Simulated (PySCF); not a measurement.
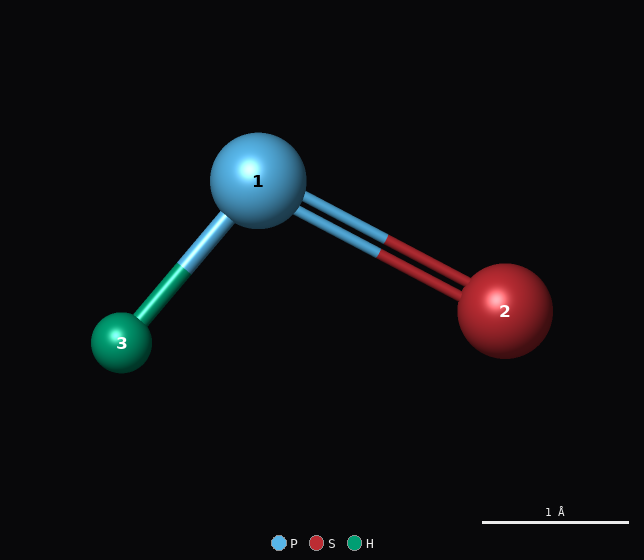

Atoms carry their numbers in the input. Computed geometry: PBE0-D3(BJ)/def2-SVP optimisation. No frequency run is at hand to confirm it as a minimum.

Estimate the angles S2–P1–H3.

```json
{"angle": "S2–P1–H3", "degrees": "102.4"}
```

The PBE0-D3(BJ)/def2-SVP geometry optimisation behind this (3 atoms in its input) took 2.2 s on one thread (processor not recorded).
